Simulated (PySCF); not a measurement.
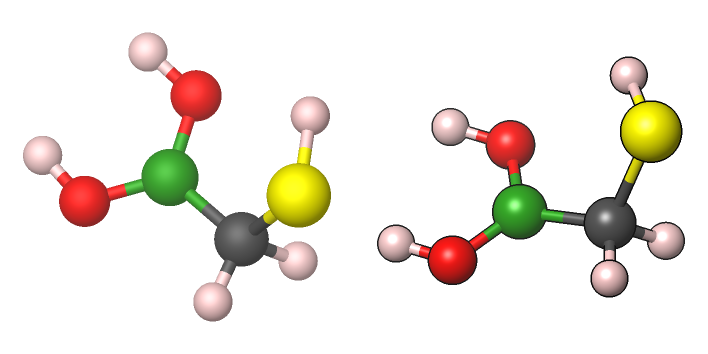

Both panels show the same species. Colours: oxygen red, boron green, carbon dark grey, sulfur yellow, hydrogen pink.

Geometry: a frame of a GFN2-xTB molecular-dynamics simulation, not a minimum.

What is the molecular formula?

CH₅BO₂S, 10 atoms: 1 carbon, 5 hydrogen, 1 boron, 2 oxygen and 1 sulfur.

Name functional groups in it.

Among them: thiol.

Count the bonded pairs by element.

2 B–O, 2 O–H, 2 C–H, 1 C–B, 1 C–S, 1 S–H.

Run time: the PBE0/pcSseg-1 NMR shielding run behind this (10 atoms in its input) took 23 s of wall time on one thread (processor not recorded).
